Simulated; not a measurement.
## Run report: Lu²⁺, atomic calculation

The Lu²⁺ ion in the configuration [Xe] 4f14 6s1 (high spin). Computed at this level: non-relativistic Kohn-Sham, LDA (Slater exchange, Perdew-Wang correlation), spin-polarised, spherical densities, point nucleus (the in-house radial solver).

**Summary**

| quantity | value |
| --- | --- |
| outcome | converged |
| total energy | −13847.4667 hartree |
| kinetic energy | 13842.2145 hartree |
| electron–nucleus energy | −32941.8189 hartree |
| Hartree energy | 5530.5825 hartree |
| exchange–correlation energy | −278.444741 hartree |
| radius at density 0.001 e/bohr³ | 4.17 bohr |
| SCF iterations | 17 |
| hardware | 1 CPU thread, shared host |

**Notes**

Relativity is left out, which matters for an atom this heavy.

**The input**
```
Z 71
configuration [Xe] 4f14 6s1
relativity non-relativistic
functional lda,pw
spin polarised
nucleus point
```

Energies in input and log are in hartree, lengths in bohr.

**The program's output**
```
1s      1   1.0000       -2147.52806377
2s      1   1.0000        -350.03407534
2p      1   3.0000        -334.97465192
3s      1   1.0000         -79.10250358
3p      1   3.0000         -72.17901459
3d      1   5.0000         -59.23386694
4s      1   1.0000         -15.72482357
4p      1   3.0000         -12.89252061
4d      1   5.0000          -7.75537061
4f      1   7.0000          -1.20969499
5s      1   1.0000          -2.51002390
5p      1   3.0000          -1.74240419
6s      1   1.0000          -0.62710760
1s      2   1.0000       -2147.52753126
2s      2   1.0000        -350.03374922
2p      2   3.0000        -334.97433321
3s      2   1.0000         -79.10225655
3p      2   3.0000         -72.17875963
3d      2   5.0000         -59.23360297
4s      2   1.0000         -15.72430718
4p      2   3.0000         -12.89196095
4d      2   5.0000          -7.75470113
4f      2   7.0000          -1.20844010
5s      2   1.0000          -2.50669269
5p      2   3.0000          -1.73723411
6s      2   0.0000          -0.59172723
Etot -13847.466691891037
Ekin 13842.21453607436
Encl -32941.81894840773
Eh 5530.582460980011
Exc -278.4447405376783
err 4.535495363746435e-09
it 17
```

**Slater integrals of the outer shells (hartree)**

```csv
integral,value
"F0(6s,6s)",0.2782
"F0(6s,4f)",0.3645
"G3(6s,4f)",0.0122
"F0(6s,5p)",0.3429
"G1(6s,5p)",0.0273
"F0(6s,5s)",0.3474
"G0(6s,5s)",0.0167
"F0(4f,4f)",1.3516
```

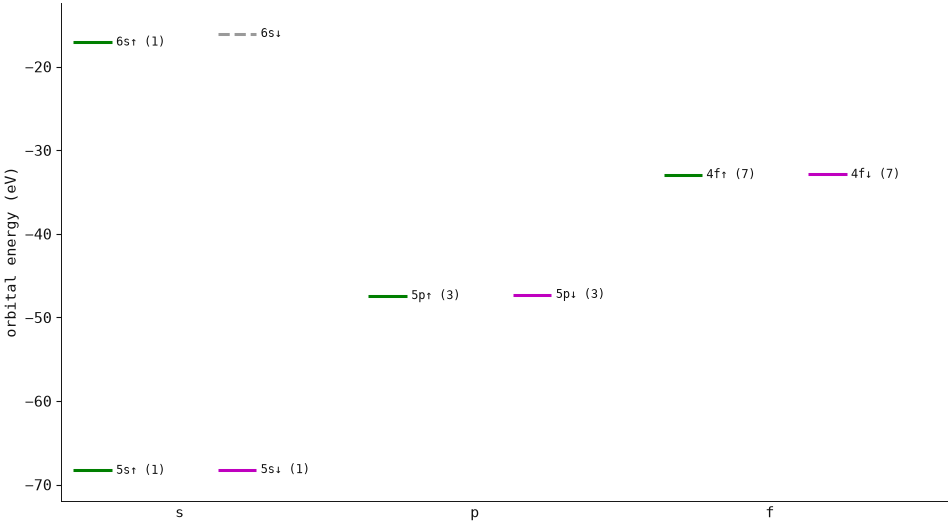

Fig. 1: The outer levels are drawn by angular momentum (occupations in brackets, up spins at the left of each column and down spins at the right, empty levels dashed). The highest occupied level is 6s up at −17.1 eV. The highest 5 occupied levels, from the top down, are 6s up (−17.1 eV), 4f down (−32.9 eV), 4f up (−32.9 eV), 5p down (−47.3 eV), 5p up (−47.4 eV). The lowest empty level drawn is 6s down at −16.1 eV. The largest exchange splitting (down less up) among the shells drawn in both spins is that of 6s, 0.963 eV.

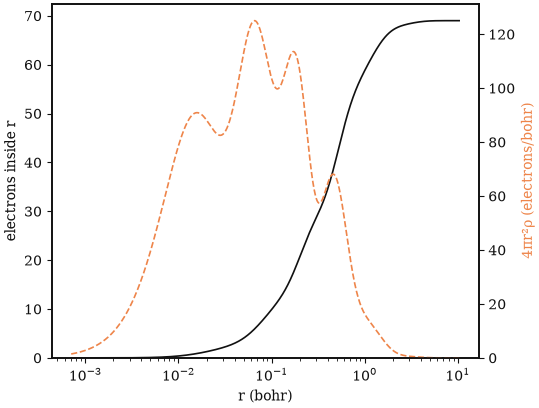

Fig. 2: The number of electrons inside radius r (solid) and the radial density 4πr²ρ (dashed). The count levels off at 69 electrons. Half of them lie within 0.399 bohr, 90 % within 1.24 bohr and 99 % within 2.90 bohr. The radial density has minima at 0.0282, 0.115 and 0.326 bohr, where the count stands at 2.0, 11.4 and 30.1; these part the shells that the density resolves.

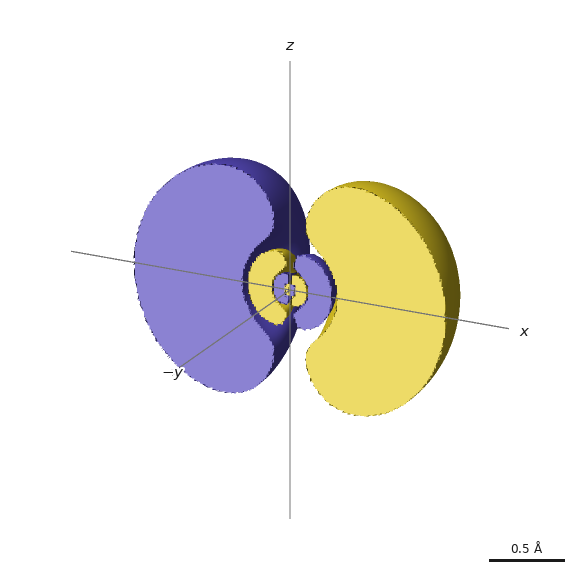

Fig. 3: One occupied orbital of up spin is shown. The surface of constant |ψ| that holds about 85 % of the electron is drawn, yellow where ψ is positive and blue where it is negative, with the half in front of the xz plane cut away and the cut face painted. The radial function comes from the spherical calculation and is multiplied by a real spherical harmonic; the overall sign is chosen so that the largest lobe of P(r) is positive. It is 5p(x) of up spin. It has the nodal plane yz and 3 radial nodes, at r = 0.0881, 0.253 and 0.633 bohr. The outermost maximum of P² lies at 1.24 bohr, ⟨r⟩ = 1.43 bohr, 90 % of the charge lies within 2.10 bohr, and the eigenvalue is −47.4 eV, with 3 electrons in the shell for this spin.

Cost: the run behind this took 0.28 s of wall time on one thread (processor not recorded).
